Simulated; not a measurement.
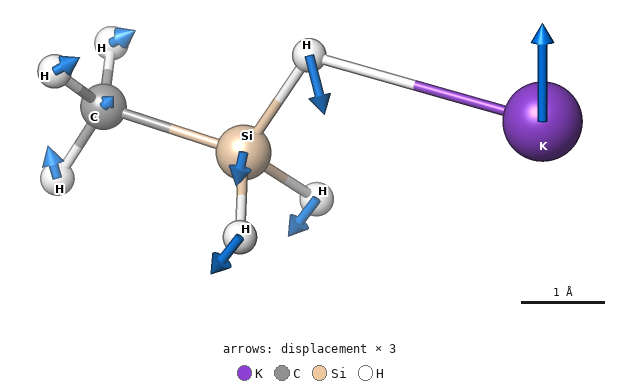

This is a relaxation of CH6KSi (charge +1). The starting structure is drawn; blue arrows show the displacements, magnified 3 times. The two geometries are superimposed by the best rigid fit.

Style: ball-and-stick. Shown at a tilt.

All numbers below come from an electronic-structure code, RKS PBE0-D4/def2-TZVP.

The input:
```yaml
crystal:
  periodic: [false, false, false]
  atoms:
    - {symbol: K, position_ang: [2.083691, 0.949179, -3.554911]}
    - {symbol: C, position_ang: [-0.975596, -0.445875, 1.085859]}
    - {symbol: Si, position_ang: [0.358678, 0.165024, -0.079706]}
    - {symbol: H, position_ang: [-0.655144, -0.298068, 2.136867]}
    - {symbol: H, position_ang: [-1.169135, -1.525179, 0.927133]}
    - {symbol: H, position_ang: [-1.919589, 0.111613, 0.925755]}
    - {symbol: H, position_ang: [0.658831, 1.637504, 0.047805]}
    - {symbol: H, position_ang: [-0.051814, -0.025229, -1.537786]}
    - {symbol: H, position_ang: [1.669879, -0.568969, 0.049184]}
basis:
  gaussian: {orbitals: def2-TZVP}
total_charge: 1
hamiltonian: {xc: pbe0, dispersion: d4}
relax: {f_tol: 0.005, max_steps: 200}
```

Command:
```bash
dft run in.yaml --threads 4 --pin off --events-out ev --progress --plain --max-ram 9574MiB
```

Atoms of which element are displaced furthest, and by how much?

Potassium: up to 0.40 Å, against 0.25 Å for hydrogen.

What did the optimiser do to the structure, and how much energy did it gain?

Over 13 accepted moves (14 points after the start) the energy falls by 0.029 eV. The largest force component goes from 0.53 to 0.0047 eV/Å. The line search rejected the trial step at point 6 of the run, counted from 0. The largest move after the best rigid fit is that of K1, 0.40 Å. By element the largest moves are K 0.40 Å, H 0.25 Å, Si 0.15 Å, C 0.07 Å. Some distances before and after: K1–H8 3.095 → 2.965 Å, Si3–H7 1.508 → 1.487 Å, C2–Si3 1.874 → 1.856 Å, C2–H4 1.109 → 1.092 Å. The run took 25 s on 4 threads of Arm Neoverse V2 (shared host).

Limits of the set-up: the start holds two separate molecules, 3.1 Å apart at their closest, whose relative position is a soft coordinate.
